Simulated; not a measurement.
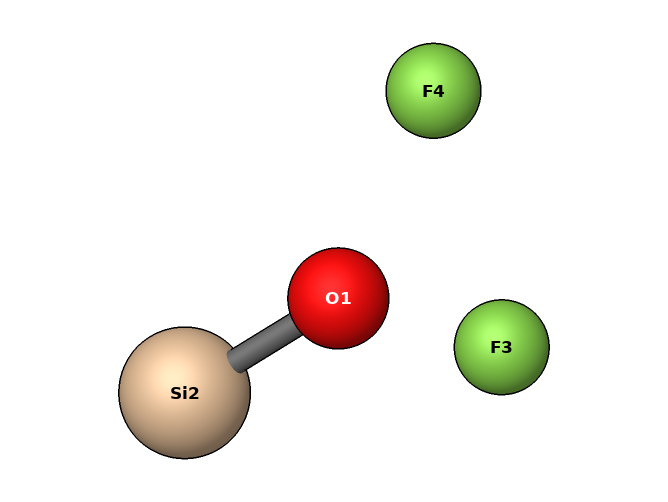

The questions are on Mulliken charges. The geometry was computed by an optimisation with PBE0-D4/def2-TZVP. No frequency run is at hand to confirm it as a minimum. Method: RKS PBE0-D4/def2-TZVP.

List the Mulliken charges.

```tsv
atom	value (e)
O1	−0.10
Si2	0.57
F3	−0.24
F4	−0.24
```

Mulliken values depend strongly on the basis set and can even reverse the polarity of a bond.

The PBE0-D4/def2-TZVP run behind this (4 atoms in its input) took 10 s on 2 threads of Arm Neoverse V1. The host was shared with other jobs. The program was a development build.
